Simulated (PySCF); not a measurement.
CH3F3Si, SMILES `C[Si](F)(F)F`.

Method: PBE0/def2-TZVP; geometry: GFN2-xTB; program: PySCF. No frequency check shows the geometry to be a minimum. A basis without diffuse functions makes polarisabilities too small.

Geometry (Å), atoms numbered from 1:

```
C1      -1.8631    0.0000   -0.0002
Si2      0.0072   -0.0000   -0.0000
F3       0.6612    1.4253   -0.2452
F4       0.6615   -0.9251   -1.1115
F5       0.6607   -0.5002    1.3571
H6      -2.2575    0.3569   -0.9486
H7      -2.2579   -0.9992    0.1640
H8      -2.2581    0.6423    0.7821
```

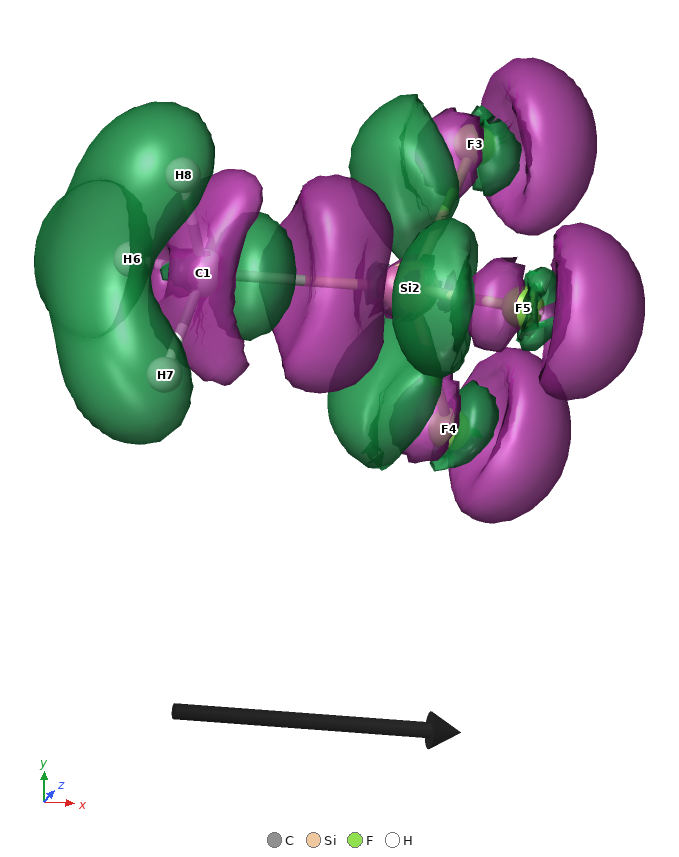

Change of the electron density in a uniform field of 0.21 V/Å along +x (arrow), surfaces at ±0.0015 e/Å³ (green: gain, purple: loss).

Q: What dipole is induced, and what polarisability does it imply?

A: The induced dipole is 0.38 D (along the field); α along this axis, from the fields in both directions, is 37 bohr³ (5.5 Å³).

Q: Which atoms gain and lose the most charge?

A: Electrons gather most on H6, H7 and H8 alike (Hirshfeld charge changes by −0.005 e) and leave F3, F4 and F5 alike most (+0.004 e); 0.038 electrons are displaced in all.

Run time: the PySCF run behind this (8 atoms in its input) took 53 s of wall time on one thread of Arm Neoverse V1. The host was shared, so the time is rough.
